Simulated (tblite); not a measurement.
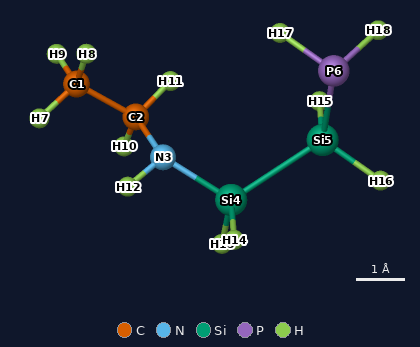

**Figure 1.** The starting structure (ball-and-stick view, seen at a tilt; atoms are numbered from 1 in the order of the input).

## Geometry relaxation, with input and output: C$_{2}$H$_{12}$NPSi$_{2}$ (part 1 of 4)

C$_{2}$H$_{12}$NPSi$_{2}$, computed with GFN2-xTB geometry optimisation, gas phase (tblite 0.8.0).

It belongs to a series of runs on one base structure; here: constitutional isomer.

**The program's output**
```
step      E/eV     max force
  0    -525.04559    1.578
  1    -525.11297    0.431
  2    -525.13420    0.340
  3    -525.16213    0.418
  4    -525.18069    0.447
  5    -525.20442    0.356
  6    -525.21456    0.272
  7    -525.22238    0.232
  8    -525.22897    0.279
  9    -525.23550    0.268
 10    -525.24044    0.175
 11    -525.24395    0.160
 12    -525.24658    0.121
 13    -525.24828    0.096
 14    -525.24921    0.061
 15    -525.24991    0.073
 16    -525.25064    0.074
 17    -525.25138    0.083
 18    -525.25198    0.067
 19    -525.25240    0.058
 20    -525.25276    0.069
 21    -525.25314    0.080
 22    -525.25356    0.080
 23    -525.25406    0.071
 24    -525.25468    0.066
 25    -525.25542    0.077
 26    -525.25628    0.094
 27    -525.25727    0.094
 28    -525.25836    0.090
 29    -525.25948    0.094
 30    -525.26056    0.090
 31    -525.26158    0.104
 32    -525.26278    0.116
 33    -525.26456    0.140
 34    -525.26702    0.181
 35    -525.26969    0.167
 36    -525.27184    0.103
 37    -525.27325    0.082
 38    -525.27440    0.099
 39    -525.27580    0.132
 40    -525.27712    0.114
 41    -525.27802    0.064
 42    -525.27862    0.052
 43    -525.27920    0.065
 44    -525.27992    0.089
 45    -525.28067    0.075
 46    -525.28117    0.048
 47    -525.28145    0.035
 48    -525.28164    0.037
 49    -525.28197    0.046
 50    -525.28232    0.056
 51    -525.28278    0.047
 52    -525.28318    0.047
 53    -525.28355    0.041
 54    -525.28391    0.056
 55    -525.28429    0.061
 56    -525.28461    0.045
 57    -525.28487    0.037
 58    -525.28511    0.043
 59    -525.28536    0.045
 60    -525.28561    0.041
 61    -525.28587    0.038
 62    -525.28614    0.041
 63    -525.28644    0.045
 64    -525.28671    0.045
 65    -525.28692    0.034
 66    -525.28712    0.041
 67    -525.28742    0.055
 68    -525.28785    0.069
 69    -525.28836    0.063
 70    -525.28879    0.050
 71    -525.28910    0.043
 72    -525.28935    0.046
 73    -525.28959    0.051
 74    -525.28981    0.037
 75    -525.29000    0.035
 76    -525.29022    0.040
 77    -525.29049    0.047
 78    -525.29076    0.047
 79    -525.29095    0.027
 80    -525.29106    0.028
 81    -525.29117    0.039
 82    -525.29133    0.042
 83    -525.29157    0.031
 84    -525.29168    0.026
 85    -525.29175    0.024
 86    -525.29182    0.026
 87    -525.29194    0.035
 88    -525.29209    0.034
 89    -525.29225    0.033
 90    -525.29238    0.036
 91    -525.29252    0.034
 92    -525.29268    0.033
 93    -525.29290    0.036
 94    -525.29316    0.040
 95    -525.29343    0.034
 96    -525.29369    0.038
 97    -525.29392    0.042
 98    -525.29418    0.034
 99    -525.29450    0.034
100    -525.29479    0.047
101    -525.29507    0.050
102    -525.29540    0.040
103    -525.29573    0.048
104    -525.29609    0.049
105    -525.29650    0.053
106    -525.29698    0.051
107    -525.29745    0.048
108    -525.29781    0.050
109    -525.29811    0.048
110    -525.29847    0.045
111    -525.29899    0.062
112    -525.29966    0.056
113    -525.30000    0.037
114    -525.30019    0.026
115    -525.30029    0.026
116    -525.30039    0.031
117    -525.30050    0.028
118    -525.30063    0.025
119    -525.30069    0.018
120    -525.30075    0.018
121    -525.30085    0.028
122    -525.30101    0.040
123    -525.30120    0.037
124    -525.30138    0.028
125    -525.30150    0.019
126    -525.30158    0.017
127    -525.30166    0.017
128    -525.30175    0.020
129    -525.30185    0.023
130    -525.30198    0.026
131    -525.30213    0.025
132    -525.30227    0.023
133    -525.30236    0.021
134    -525.30245    0.020
135    -525.30255    0.028
136    -525.30263    0.024
137    -525.30268    0.014
138    -525.30272    0.011
139    -525.30275    0.014
140    -525.30279    0.018
141    -525.30285    0.023
142    -525.30290    0.022
143    -525.30294    0.016
144    -525.30296    0.009
```

**Trajectory as extended XYZ (Å, eV, eV/Å), 45 of the 145 frames kept, from step=0 to step=144**
```
18
Properties=species:S:1:pos:R:3:forces:R:3 step=0 energy=-525.04559
C    -2.3438    1.5499   -0.2564   -0.4140   0.6920   0.0090
C    -1.5364    0.2835   -0.4057    0.3650  -0.2420   0.8020
N    -0.8520   -0.0295    0.8688   -1.2810   0.8850  -0.2540
Si    0.2024   -1.3325    1.1092    0.6080  -1.1040   0.3640
Si    2.1698   -1.2315   -0.0902   -0.3090  -0.1550  -0.5170
P     3.2820    0.6510    0.3143    0.3810   0.4700  -0.1550
H    -3.1268    1.4471    0.5070    0.2740  -0.0440  -0.1510
H    -1.7124    2.4089    0.0190   -0.1630  -0.4090  -0.0820
H    -2.8422    1.7850   -1.2021    0.1050  -0.0130   0.1390
H    -2.1989   -0.5455   -0.6829    0.0040  -0.0120  -0.0950
H    -0.8012    0.4189   -1.2003    0.1740  -0.1360   0.1490
H    -1.5549   -0.0339    1.6165    0.2440   0.3480  -0.3960
H    -0.5753   -2.5576    0.7901    0.2670  -0.1250   0.0600
H     0.4791   -1.3616    2.5717   -0.1860   0.0700  -0.3310
H     1.8775   -1.2305   -1.5559    0.1690  -0.1930   0.2320
H     3.0662   -2.3750    0.2198   -0.1230   0.3120  -0.1350
H     2.3401    1.5455   -0.2359    0.3640  -0.4260   0.0170
H     4.1180    0.6140   -0.8255   -0.4800   0.0830   0.3440
18
Properties=species:S:1:pos:R:3:forces:R:3 step=3 energy=-525.16213
C    -2.3564    1.5654   -0.2591    0.1170  -0.2010  -0.0120
C    -1.5352    0.2846   -0.3827    0.0080  -0.0540  -0.1260
N    -0.8668   -0.0202    0.8687    0.0010  -0.1170   0.1080
Si    0.2070   -1.3603    1.1181   -0.1310   0.1270  -0.1920
Si    2.1552   -1.2306   -0.1160   -0.0140   0.2650   0.2100
P     3.3017    0.6697    0.3165   -0.0510  -0.2440   0.3350
H    -3.1172    1.4455    0.5043   -0.1020   0.0110   0.0850
H    -1.7161    2.3940    0.0172    0.0760   0.0980   0.0320
H    -2.8406    1.7878   -1.2025   -0.0490   0.0450  -0.0940
H    -2.1978   -0.5428   -0.6892    0.0150   0.0670   0.0090
H    -0.7913    0.4074   -1.1789    0.0770  -0.0540   0.1990
H    -1.5593   -0.0047    1.6070   -0.0370   0.2520   0.0580
H    -0.5571   -2.5742    0.7940    0.1220  -0.2680   0.0170
H     0.4659   -1.3567    2.5564   -0.0860   0.0360   0.0720
H     1.8890   -1.2464   -1.5504    0.0560  -0.1390  -0.2950
H     3.0581   -2.3516    0.2082   -0.0190   0.1520  -0.1080
H     2.3639    1.5184   -0.2391    0.0400  -0.0370  -0.1160
H     4.0881    0.6212   -0.8110   -0.0230   0.0590  -0.1810
18
Properties=species:S:1:pos:R:3:forces:R:3 step=7 energy=-525.22238
C    -2.3538    1.5592   -0.2620    0.0230   0.0530   0.0160
C    -1.5347    0.2791   -0.3757   -0.0120   0.0130  -0.0280
N    -0.8856   -0.0306    0.8821   -0.1180  -0.0330  -0.0040
Si    0.1838   -1.3681    1.1045   -0.0700  -0.0140   0.0790
Si    2.1343   -1.1913   -0.1237   -0.0780  -0.0870  -0.1350
P     3.3147    0.6560    0.3536   -0.0460   0.0450  -0.2230
H    -3.1188    1.4460    0.5074    0.0260   0.0050  -0.0790
H    -1.7109    2.3904    0.0185   -0.0020   0.0070  -0.0090
H    -2.8412    1.7936   -1.2082    0.0600  -0.0460   0.0820
H    -2.1978   -0.5363   -0.6957   -0.0270  -0.0650  -0.0280
H    -0.7599    0.3892   -1.1348    0.0800   0.0240  -0.0760
H    -1.5702    0.0670    1.6176    0.0190   0.0760   0.1800
H    -0.5139   -2.6356    0.8008    0.1150  -0.0550   0.0020
H     0.4362   -1.3457    2.5493   -0.0590   0.0060  -0.0120
H     1.9131   -1.2840   -1.5833    0.0490   0.0200   0.0380
H     3.0481   -2.3038    0.1797    0.0090   0.0290  -0.0050
H     2.3926    1.4872   -0.2527   -0.0660   0.0990   0.1300
H     4.0552    0.6340   -0.8156    0.0970  -0.0770   0.0720
18
Properties=species:S:1:pos:R:3:forces:R:3 step=10 energy=-525.24044
C    -2.3455    1.5599   -0.2603   -0.0110   0.0000  -0.0440
C    -1.5344    0.2757   -0.3806   -0.0350   0.0190   0.0930
N    -0.9130   -0.0405    0.8890    0.0920  -0.1080   0.0490
Si    0.1655   -1.3687    1.1068    0.0350  -0.0580   0.0400
Si    2.1165   -1.1871   -0.1368   -0.0750  -0.1230  -0.0520
P     3.3070    0.6492    0.3398   -0.0250   0.0520  -0.0240
H    -3.1186    1.4471    0.4987    0.0350  -0.0140   0.0120
H    -1.7071    2.3943    0.0184    0.0270  -0.0220   0.0100
H    -2.8336    1.7895   -1.2012    0.0000   0.0360  -0.1060
H    -2.2008   -0.5418   -0.7017    0.0550   0.0700  -0.0810
H    -0.7399    0.3877   -1.1310   -0.1310  -0.0380   0.1100
H    -1.5673    0.1017    1.6476    0.0130   0.0480  -0.0510
H    -0.4824   -2.6659    0.8030    0.0750   0.0270   0.0080
H     0.4179   -1.3413    2.5502   -0.0410   0.0050   0.0070
H     1.9272   -1.2926   -1.5966   -0.0070   0.0300  -0.0140
H     3.0476   -2.2857    0.1700   -0.0190   0.0150   0.0140
H     2.3868    1.4988   -0.2395   -0.0250   0.0950   0.0370
H     4.0654    0.6258   -0.8141    0.0370  -0.0360  -0.0070
18
Properties=species:S:1:pos:R:3:forces:R:3 step=13 energy=-525.24828
C    -2.3433    1.5613   -0.2637   -0.0060  -0.0050   0.0050
C    -1.5369    0.2747   -0.3723    0.0060  -0.0250   0.0080
N    -0.9202   -0.0543    0.8964   -0.0180   0.0090  -0.0170
Si    0.1618   -1.3763    1.1121    0.0480  -0.0050   0.0020
Si    2.1009   -1.1943   -0.1479    0.0410   0.0710   0.0300
P     3.2993    0.6491    0.3313   -0.0620  -0.0650   0.0330
H    -3.1149    1.4468    0.4955   -0.0180   0.0230   0.0100
H    -1.7025    2.3930    0.0190    0.0120  -0.0150  -0.0080
H    -2.8286    1.7912   -1.2085    0.0410   0.0090  -0.0260
H    -2.1974   -0.5372   -0.7132   -0.0190   0.0140  -0.0130
H    -0.7422    0.3829   -1.1171    0.0060   0.0020   0.0230
H    -1.5634    0.1244    1.6564    0.0360  -0.0130  -0.0270
H    -0.4587   -2.6800    0.8049    0.0030  -0.0380  -0.0010
H     0.4042   -1.3385    2.5528   -0.0040  -0.0050   0.0720
H     1.9330   -1.2942   -1.6067   -0.0420   0.0160  -0.0680
H     3.0453   -2.2756    0.1667   -0.0010  -0.0370   0.0190
H     2.3824    1.5148   -0.2301    0.0160   0.0600  -0.0260
H     4.0724    0.6186   -0.8140   -0.0390   0.0040  -0.0150
18
Properties=species:S:1:pos:R:3:forces:R:3 step=16 energy=-525.25064
C    -2.3432    1.5611   -0.2643    0.0150  -0.0020   0.0080
C    -1.5380    0.2726   -0.3696   -0.0030   0.0040  -0.0330
N    -0.9213   -0.0595    0.8966    0.0190  -0.0220  -0.0120
Si    0.1653   -1.3791    1.1155   -0.0120  -0.0020   0.0300
Si    2.1001   -1.1916   -0.1509   -0.0140  -0.0410  -0.0600
P     3.2909    0.6452    0.3310    0.0120   0.0650  -0.0120
H    -3.1158    1.4498    0.4951   -0.0130   0.0270  -0.0250
H    -1.6996    2.3906    0.0182    0.0100  -0.0060   0.0010
H    -2.8217    1.7927   -1.2135    0.0360  -0.0100   0.0210
H    -2.1990   -0.5347   -0.7182   -0.0280  -0.0220   0.0110
H    -0.7421    0.3819   -1.1109    0.0400   0.0090  -0.0280
H    -1.5589    0.1291    1.6569    0.0050  -0.0200   0.0250
H    -0.4507   -2.6875    0.8057    0.0180   0.0030   0.0150
H     0.3994   -1.3385    2.5612   -0.0060  -0.0080   0.0020
H     1.9294   -1.2922   -1.6153   -0.0290   0.0150   0.0300
H     3.0437   -2.2764    0.1680   -0.0250   0.0040  -0.0020
H     2.3838    1.5262   -0.2297    0.0360   0.0010  -0.0020
H     4.0687    0.6167   -0.8142   -0.0600   0.0050   0.0310
18
Properties=species:S:1:pos:R:3:forces:R:3 step=20 energy=-525.25276
C    -2.3389    1.5603   -0.2639    0.0230   0.0050  -0.0090
C    -1.5376    0.2693   -0.3712    0.0150  -0.0080   0.0170
N    -0.9216   -0.0680    0.8951   -0.0110  -0.0010   0.0070
Si    0.1679   -1.3827    1.1223    0.0010  -0.0040  -0.0160
Si    2.0954   -1.1934   -0.1593   -0.0240   0.0400   0.0510
P     3.2832    0.6498    0.3321   -0.0130  -0.0200   0.0170
H    -3.1189    1.4575    0.4895    0.0130  -0.0030  -0.0230
H    -1.6934    2.3876    0.0188    0.0240   0.0020   0.0190
H    -2.8087    1.7928   -1.2160    0.0070   0.0050  -0.0120
H    -2.2040   -0.5350   -0.7208    0.0250   0.0030   0.0110
H    -0.7371    0.3815   -1.1095   -0.0240  -0.0200  -0.0070
H    -1.5519    0.1290    1.6601    0.0000  -0.0200  -0.0090
H    -0.4391   -2.6944    0.8103    0.0060  -0.0050   0.0230
H     0.3937   -1.3401    2.5699    0.0020  -0.0050  -0.0160
H     1.9193   -1.2873   -1.6211   -0.0200   0.0050   0.0000
H     3.0373   -2.2767    0.1681   -0.0120   0.0090  -0.0250
H     2.3900    1.5397   -0.2311   -0.0200   0.0090  -0.0090
H     4.0556    0.6163   -0.8117    0.0090   0.0070  -0.0190
18
Properties=species:S:1:pos:R:3:forces:R:3 step=23 energy=-525.25406
C    -2.3308    1.5609   -0.2656   -0.0080   0.0120  -0.0060
C    -1.5348    0.2663   -0.3699   -0.0140   0.0130  -0.0060
N    -0.9223   -0.0747    0.8957    0.0060   0.0330   0.0050
Si    0.1678   -1.3859    1.1246   -0.0020  -0.0060   0.0070
Si    2.0859   -1.1892   -0.1580    0.0420   0.0540  -0.0190
P     3.2777    0.6531    0.3351   -0.0190  -0.0080  -0.0510
H    -3.1181    1.4622    0.4802    0.0180  -0.0150   0.0100
H    -1.6842    2.3860    0.0234    0.0100  -0.0160  -0.0030
H    -2.7979    1.7938   -1.2192    0.0390   0.0190  -0.0170
H    -2.2026   -0.5356   -0.7196   -0.0030  -0.0090   0.0010
H    -0.7372    0.3769   -1.1111    0.0090  -0.0260   0.0050
H    -1.5489    0.1250    1.6618   -0.0320  -0.0070   0.0020
H    -0.4297   -2.6999    0.8188   -0.0240  -0.0490   0.0060
H     0.3902   -1.3421    2.5708    0.0140   0.0000   0.0200
H     1.9084   -1.2830   -1.6217   -0.0190   0.0130   0.0330
H     3.0294   -2.2732    0.1619   -0.0070   0.0080  -0.0190
H     2.3909    1.5483   -0.2333   -0.0220  -0.0110   0.0180
H     4.0473    0.6175   -0.8123    0.0100  -0.0040   0.0150
18
Properties=species:S:1:pos:R:3:forces:R:3 step=26 energy=-525.25628
C    -2.3170    1.5635   -0.2699   -0.0030  -0.0210  -0.0020
C    -1.5315    0.2624   -0.3686   -0.0030  -0.0160  -0.0170
N    -0.9219   -0.0806    0.8979    0.0240   0.0100   0.0110
Si    0.1674   -1.3928    1.1296   -0.0310  -0.0090   0.0260
Si    2.0757   -1.1736   -0.1575   -0.0150  -0.0720  -0.0440
P     3.2648    0.6587    0.3327    0.0500   0.0800   0.0040
H    -3.1133    1.4677    0.4657    0.0010  -0.0050   0.0270
H    -1.6652    2.3804    0.0313   -0.0030  -0.0140  -0.0220
H    -2.7708    1.8000   -1.2290    0.0440   0.0390  -0.0100
H    -2.2008   -0.5381   -0.7168   -0.0450  -0.0060   0.0030
H    -0.7364    0.3636   -1.1133    0.0480  -0.0150   0.0220
H    -1.5499    0.1143    1.6640   -0.0510   0.0030  -0.0090
H    -0.4180   -2.7173    0.8359   -0.0190  -0.0050   0.0000
H     0.3876   -1.3460    2.5763    0.0170   0.0050   0.0190
H     1.8837   -1.2716   -1.6173   -0.0210   0.0250  -0.0050
H     3.0141   -2.2660    0.1473    0.0140   0.0160  -0.0080
H     2.3868    1.5627   -0.2343   -0.0350  -0.0170   0.0110
H     4.0359    0.6191   -0.8122    0.0260   0.0000  -0.0050
18
Properties=species:S:1:pos:R:3:forces:R:3 step=29 energy=-525.25948
C    -2.2981    1.5642   -0.2765    0.0330  -0.0220  -0.0020
C    -1.5265    0.2539   -0.3688    0.0250  -0.0390   0.0190
N    -0.9187   -0.0845    0.9025   -0.0590  -0.0410   0.0050
Si    0.1634   -1.4038    1.1406   -0.0030   0.0050   0.0150
Si    2.0613   -1.1597   -0.1599   -0.0420  -0.0080   0.0610
P     3.2544    0.6770    0.3296    0.0080  -0.0310   0.0430
H    -3.1051    1.4739    0.4495    0.0080   0.0130  -0.0310
H    -1.6390    2.3695    0.0388    0.0060  -0.0050  -0.0020
H    -2.7253    1.8159   -1.2443    0.0000   0.0110   0.0240
H    -2.2052   -0.5425   -0.7111   -0.0160   0.0170   0.0110
H    -0.7286    0.3414   -1.1133    0.0220  -0.0140   0.0400
H    -1.5608    0.0963    1.6624   -0.0180   0.0050  -0.0400
H    -0.4091   -2.7405    0.8598   -0.0140   0.0620   0.0010
H     0.3892   -1.3508    2.5872    0.0070   0.0080   0.0010
H     1.8439   -1.2498   -1.6119   -0.0150   0.0290  -0.0880
H     2.9968   -2.2553    0.1252    0.0640  -0.0140  -0.0010
H     2.3731    1.5785   -0.2345   -0.0250  -0.0080  -0.0240
H     4.0256    0.6223   -0.8136    0.0200   0.0320  -0.0340
```

The GFN2-xTB geometry optimisation behind this (18 atoms in its input) took 0.96 s (wall time) on one thread of Arm Neoverse V2, with a peak memory of 0.18 GiB. The host was shared, so the time is rough.
